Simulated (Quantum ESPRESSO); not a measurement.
# Ta: relaxation of cell and atoms (part 1 of 2)

System: Ta (Im-3m, 1 atom in the cell).
Method: Kohn-Sham DFT of a periodic cell, PBEsol, PseudoDojo 0.4.1 SR PBEsol standard, no spin polarisation (Quantum ESPRESSO 7.5).

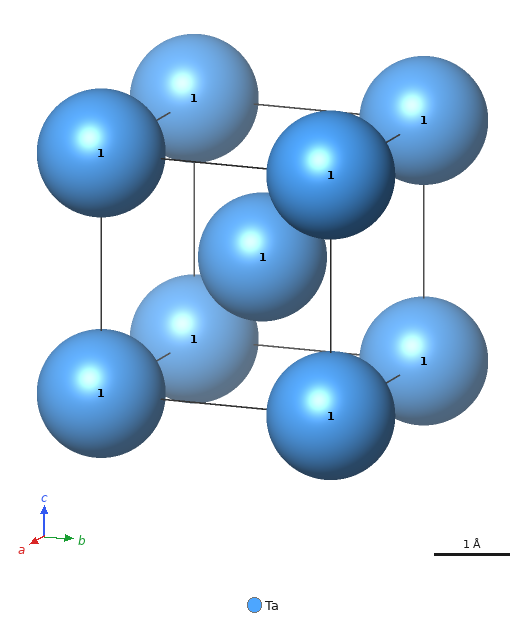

**Figure 1.** The structure (spheres-only view of the cell 2 times as large as that of the calculation, set on its symmetry axes, seen slightly off an axis; atoms are numbered from 1 in the order of the input).

**Input file**
```
&CONTROL
  calculation = 'vc-relax'
  prefix = 'pwscf'
  outdir = './tmp'
  pseudo_dir = './pseudo'
  tprnfor = .true.
  tstress = .true.
  disk_io = 'low'
  nstep = 40
  forc_conv_thr = 0.0004
  etot_conv_thr = 1d-05
/
&SYSTEM
  ibrav = 0
  nat = 1
  ntyp = 1
  ecutwfc = 58
  nbnd = 12
  occupations = 'smearing'
  smearing = 'gaussian'
  degauss = 0.00734986
/
&ELECTRONS
  conv_thr = 2d-10
  electron_maxstep = 120
  mixing_beta = 0.5
/
&IONS
  ion_dynamics = 'bfgs'
/
&CELL
  cell_dynamics = 'bfgs'
  press = 208
  press_conv_thr = 0.3
/
ATOMIC_SPECIES
Ta   180.9479 Ta.upf
CELL_PARAMETERS angstrom
  -1.6515000000    1.6515000000    1.6515000000
   1.6515000000   -1.6515000000    1.6515000000
   1.6515000000    1.6515000000   -1.6515000000
ATOMIC_POSITIONS crystal
Ta     0.0000000000    0.0000000000    0.0000000000
K_POINTS automatic
23 23 23 0 0 0
```

Run on 1 thread of AMD EPYC 7571, 128 GiB of memory available, shared host.

Run as:
```bash
OMP_NUM_THREADS=1 pw.x -in pw.in > pw.out
```

**Output**
```
This program is part of the open-source Quantum ESPRESSO suite
     for quantum simulation of materials; please cite
         "P. Giannozzi et al., J. Phys.:Condens. Matter 21 395502 (2009);
         "P. Giannozzi et al., J. Phys.:Condens. Matter 29 465901 (2017);
         "P. Giannozzi et al., J. Chem. Phys. 152 154105 (2020);
          URL
     in publications or presentations arising from this work. More details at

     Message from routine setup:
     using ibrav=0 with symmetry is DISCOURAGED, use correct ibrav instead

     G-vector sticks info
     --------------------
     sticks:   dense  smooth     PW     G-vecs:    dense   smooth      PW
     Sum         507     507    169                 7155     7155    1409

     Using Slab Decomposition

     bravais-lattice index     =            0
     lattice parameter (alat)  =       5.4055  a.u.
     unit-cell volume          =     121.5885 (a.u.)^3
     number of atoms/cell      =            1
     number of atomic types    =            1
     number of electrons       =        13.00
     number of Kohn-Sham states=           12
     kinetic-energy cutoff     =      58.0000  Ry
     charge density cutoff     =     232.0000  Ry
     scf convergence threshold =      2.0E-10
     mixing beta               =       0.5000
     number of iterations used =            8  plain     mixing
     energy convergence thresh.=      1.0E-05
     force convergence thresh. =      4.0E-04
     press convergence thresh. =      3.0E-01
     Exchange-correlation= PBESOL
                           (   1   4  10   8   0   0   0)
     nstep                     =           40

     celldm(1)=   5.405527  celldm(2)=   0.000000  celldm(3)=   0.000000
     celldm(4)=   0.000000  celldm(5)=   0.000000  celldm(6)=   0.000000

     crystal axes: (cart. coord. in units of alat)
               a(1) = (  -0.577350   0.577350   0.577350 )
               a(2) = (   0.577350  -0.577350   0.577350 )
               a(3) = (   0.577350   0.577350  -0.577350 )

     reciprocal axes: (cart. coord. in units 2 pi/alat)
               b(1) = ( -0.000000  0.866025  0.866025 )
               b(2) = (  0.866025 -0.000000  0.866025 )
               b(3) = (  0.866025  0.866025  0.000000 )

     PseudoPot. # 1 for Ta read from file:
     Ta.upf
     Pseudo is Norm-conserving + core correction, Zval = 13.0
     Generated using ONCVPSP code by D. R. Hamann
     Using radial grid of 1432 points,  8 beta functions with:
                l(1) =   0
                l(2) =   0
                l(3) =   1
                l(4) =   1
                l(5) =   2
                l(6) =   2
                l(7) =   3
                l(8) =   3

     atomic species   valence    mass     pseudopotential
     Ta               13.00   180.94790     Ta( 1.00)

     48 Sym. Ops., with inversion, found

   Cartesian axes

     site n.     atom                  positions (alat units)
         1        Ta     tau(   1) = (   0.0000000   0.0000000   0.0000000  )

     number of k points=   364  Gaussian smearing, width (Ry)=  0.0073

     Number of k-points >= 100: set verbosity='high' to print them.

     Dense  grid:     7155 G-vectors     FFT dimensions: (  27,  27,  27)

     Initial potential from superposition of free atoms

     starting charge      12.9992, renormalised to      13.0000
     Starting wfcs are   10 randomized atomic wfcs +    2 random wfcs

     Self-consistent Calculation

     iteration #  1     ecut=    58.00 Ry     beta= 0.50
     Davidson diagonalization with overlap
     ethr =  1.00E-02,  avg # of iterations =  3.5

     Threshold (ethr) on eigenvalues was too large:
     Diagonalizing with lowered threshold

     Davidson diagonalization with overlap
     ethr =  1.80E-04,  avg # of iterations =  2.2

     total energy              =    -130.16094509 Ry
     estimated scf accuracy    <       0.02436130 Ry

     iteration #  2     ecut=    58.00 Ry     beta= 0.50
     Davidson diagonalization with overlap
     ethr =  1.87E-04,  avg # of iterations =  1.9

     total energy              =    -130.16300901 Ry
     estimated scf accuracy    <       0.00167231 Ry

     iteration #  3     ecut=    58.00 Ry     beta= 0.50
     Davidson diagonalization with overlap
     ethr =  1.29E-05,  avg # of iterations =  2.6

     total energy              =    -130.16318938 Ry
     estimated scf accuracy    <       0.00011972 Ry

     iteration #  4     ecut=    58.00 Ry     beta= 0.50
     Davidson diagonalization with overlap
     ethr =  9.21E-07,  avg # of iterations =  1.9

     total energy              =    -130.16319349 Ry
     estimated scf accuracy    <       0.00000139 Ry

     iteration #  5     ecut=    58.00 Ry     beta= 0.50
     Davidson diagonalization with overlap
     ethr =  1.07E-08,  avg # of iterations =  2.0

     total energy              =    -130.16319396 Ry
     estimated scf accuracy    <       0.00000014 Ry

     iteration #  6     ecut=    58.00 Ry     beta= 0.50
     Davidson diagonalization with overlap
     ethr =  1.05E-09,  avg # of iterations =  2.0

     total energy              =    -130.16319398 Ry
     estimated scf accuracy    <          5.8E-10 Ry

     iteration #  7     ecut=    58.00 Ry     beta= 0.50
     Davidson diagonalization with overlap
     ethr =  4.46E-12,  avg # of iterations =  2.1

     End of self-consistent calculation

     Number of k-points >= 100: set verbosity='high' to print the bands.

     the Fermi energy is    18.2606 ev

!    total energy              =    -130.16319398 Ry
     estimated scf accuracy    <          2.4E-11 Ry
     smearing contrib. (-TS)   =      -0.00044025 Ry
     internal energy E=F+TS    =    -130.16275373 Ry

     The total energy is F=E-TS. E is the sum of the following terms:
     one-electron contribution =     -16.87315392 Ry
     hartree contribution      =      14.64976365 Ry
     xc contribution           =     -29.40466777 Ry
     ewald contribution        =     -98.53469569 Ry

     convergence has been achieved in   7 iterations

     Forces acting on atoms (cartesian axes, Ry/au):

     atom    1 type  1   force =     0.00000000    0.00000000    0.00000000

     Total force =     0.000000     Total SCF correction =     0.000000

     Computing stress (Cartesian axis) and pressure

          total   stress  (Ry/bohr**3)                   (kbar)     P=      -37.50
  -0.00025491  -0.00000000  -0.00000000          -37.50       -0.00       -0.00
  -0.00000000  -0.00025491  -0.00000000           -0.00      -37.50       -0.00
  -0.00000000  -0.00000000  -0.00025491           -0.00       -0.00      -37.50

     BFGS Geometry Optimization
     Energy error            =      2.8E-02 Ry
     Gradient error          =      0.0E+00 Ry/Bohr
     Cell gradient error     =      2.5E+02 kbar

     number of scf cycles    =   1
     number of bfgs steps    =   0

     enthalpy           new  =    -129.9912733483 Ry

     new trust radius        =       0.0920105300 bohr
     new conv_thr            =       0.0000000002 Ry

     new unit-cell volume =    106.99596 a.u.^3 (    15.85517 Ang^3 )
     density =     18.95099 g/cm^3

CELL_PARAMETERS (angstrom)
  -1.582596711   1.582596711   1.582596711
   1.582596711  -1.582596711   1.582596711
   1.582596711   1.582596711  -1.582596711

ATOMIC_POSITIONS (crystal)
Ta               0.0000000000        0.0000000000        0.0000000000

     NEW-OLD atomic charge density approx. for the potential
     New effective cutoffs (rho, wfc):  251.59   63.16

     Self-consistent Calculation

     iteration #  1     ecut=    58.00 Ry     beta= 0.50
     Davidson diagonalization with overlap
     ethr =  1.00E-06,  avg # of iterations =  6.8

     total energy              =    -130.15282044 Ry
     estimated scf accuracy    <       0.00065865 Ry

     iteration #  2     ecut=    58.00 Ry     beta= 0.50
     Davidson diagonalization with overlap
     ethr =  5.07E-06,  avg # of iterations =  1.9

     total energy              =    -130.15286095 Ry
     estimated scf accuracy    <       0.00005219 Ry

     iteration #  3     ecut=    58.00 Ry     beta= 0.50
     Davidson diagonalization with overlap
     ethr =  4.01E-07,  avg # of iterations =  2.0

     total energy              =    -130.15286521 Ry
     estimated scf accuracy    <       0.00000257 Ry

     iteration #  4     ecut=    58.00 Ry     beta= 0.50
     Davidson diagonalization with overlap
     ethr =  1.98E-08,  avg # of iterations =  1.0

     total energy              =    -130.15286534 Ry
     estimated scf accuracy    <          8.0E-09 Ry

     iteration #  5     ecut=    58.00 Ry     beta= 0.50
     Davidson diagonalization with overlap
     ethr =  6.14E-11,  avg # of iterations =  2.7

     total energy              =    -130.15286535 Ry
     estimated scf accuracy    <          5.0E-10 Ry

     iteration #  6     ecut=    58.00 Ry     beta= 0.50
     Davidson diagonalization with overlap
     ethr =  3.85E-12,  avg # of iterations =  1.8

     End of self-consistent calculation

     Number of k-points >= 100: set verbosity='high' to print the bands.

     the Fermi energy is    21.1015 ev

!    total energy              =    -130.15286535 Ry
     estimated scf accuracy    <          3.6E-12 Ry
     smearing contrib. (-TS)   =      -0.00047885 Ry
     internal energy E=F+TS    =    -130.15238650 Ry

     The total energy is F=E-TS. E is the sum of the following terms:
     one-electron contribution =     -10.93031647 Ry
     hartree contribution      =      13.18503386 Ry
     xc contribution           =     -29.58239263 Ry
     ewald contribution        =    -102.82471126 Ry

     convergence has been achieved in   6 iterations

     Forces acting on atoms (cartesian axes, Ry/au):

     atom    1 type  1   force =     0.00000000    0.00000000    0.00000000

     Total force =     0.000000     Total SCF correction =     0.000000

     Computing stress (Cartesian axis) and pressure

          total   stress  (Ry/bohr**3)                   (kbar)     P=      272.50
   0.00185244  -0.00000000  -0.00000000          272.50       -0.00       -0.00
  -0.00000000   0.00185244  -0.00000000           -0.00      272.50       -0.00
  -0.00000000  -0.00000000   0.00185244           -0.00       -0.00      272.50

     Energy error            =      1.0E-02 Ry
     Gradient error          =      0.0E+00 Ry/Bohr
     Cell gradient error     =      6.5E+01 kbar

     number of scf cycles    =   2
     number of bfgs steps    =   1

     enthalpy           old  =    -129.9912733483 Ry
     enthalpy           new  =    -130.0015778516 Ry

     CASE: enthalpy          _new < enthalpy          _old

     new trust radius        =       0.0175078625 bohr
     new conv_thr            =            2.0E-12 Ry

     new unit-cell volume =    109.73550 a.u.^3 (    16.26112 Ang^3 )
     density =     18.47788 g/cm^3

CELL_PARAMETERS (angstrom)
  -1.595990076   1.595990076   1.595990076
   1.595990076  -1.595990076   1.595990076
   1.595990076   1.595990076  -1.595990076

ATOMIC_POSITIONS (crystal)
Ta               0.0000000000        0.0000000000        0.0000000000

     NEW-OLD atomic charge density approx. for the potential
     New effective cutoffs (rho, wfc):  247.39   62.10

     Self-consistent Calculation

     iteration #  1     ecut=    58.00 Ry     beta= 0.50
     Davidson diagonalization with overlap
     ethr =  1.00E-06,  avg # of iterations =  4.0

     total energy              =    -130.15726321 Ry
     estimated scf accuracy    <       0.00002639 Ry

     iteration #  2     ecut=    58.00 Ry     beta= 0.50
     Davidson diagonalization with overlap
     ethr =  2.03E-07,  avg # of iterations =  1.8

     total energy              =    -130.15726485 Ry
     estimated scf accuracy    <       0.00000230 Ry

     iteration #  3     ecut=    58.00 Ry     beta= 0.50
     Davidson diagonalization with overlap
     ethr =  1.77E-08,  avg # of iterations =  1.9

     total energy              =    -130.15726500 Ry
     estimated scf accuracy    <       0.00000012 Ry

     iteration #  4     ecut=    58.00 Ry     beta= 0.50
     Davidson diagonalization with overlap
     ethr =  9.56E-10,  avg # of iterations =  1.2

     total energy              =    -130.15726501 Ry
     estimated scf accuracy    <          5.0E-10 Ry

     iteration #  5     ecut=    58.00 Ry     beta= 0.50
     Davidson diagonalization with overlap
     ethr =  3.84E-12,  avg # of iterations =  2.7

     total energy              =    -130.15726501 Ry
     estimated scf accuracy    <          4.5E-11 Ry

     iteration #  6     ecut=    58.00 Ry     beta= 0.50
     Davidson diagonalization with overlap
     ethr =  3.49E-13,  avg # of iterations =  1.6

     End of self-consistent calculation

     Number of k-points >= 100: set verbosity='high' to print the bands.

     the Fermi energy is    20.5098 ev

!    total energy              =    -130.15726501 Ry
     estimated scf accuracy    <          9.4E-13 Ry
     smearing contrib. (-TS)   =      -0.00049636 Ry
     internal energy E=F+TS    =    -130.15676864 Ry
```

Cost: the PBEsol cell relaxation behind this needed 6.2 min of wall time on one thread of AMD EPYC 7571. The machine was shared with other jobs, which can slow a run.
